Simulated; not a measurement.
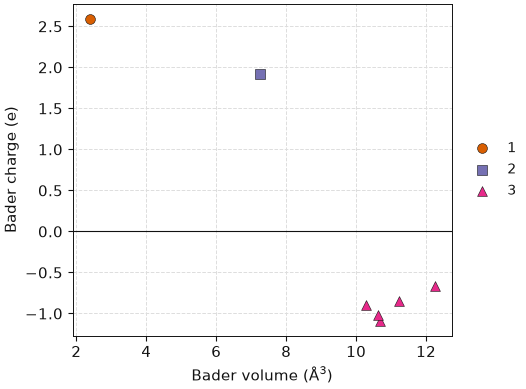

Bader charges of the atoms (positive: electrons lost), against the volumes of their basins.

Structure: AlFeO₅, space group P1 (No. 1), 7 atoms in the cell, a cell with substituted atoms; a = 3.27 Å, b = 4.75 Å, c = 4.78 Å, α = 84.43°, β = 107.60°, γ = 69.81°.

Method: DFT with r2SCAN, PAW plane waves, spin-polarised, 6×4×4 k mesh, Fermi-Dirac smearing of 0.1 eV.

### Which number is which element?

1 is Al; 2 is Fe; 3 is O. The Bader charges are Al +2.59 e, Fe +1.92 e and O from −1.09 to −0.67 e.

The structure was built from a prototype or by substitution, so it need not be a known phase. The cell is at 42 GPa in this functional.

The run behind this (7 atoms in its input) took 93 s of wall time on one thread (processor not recorded). The program was a development build.
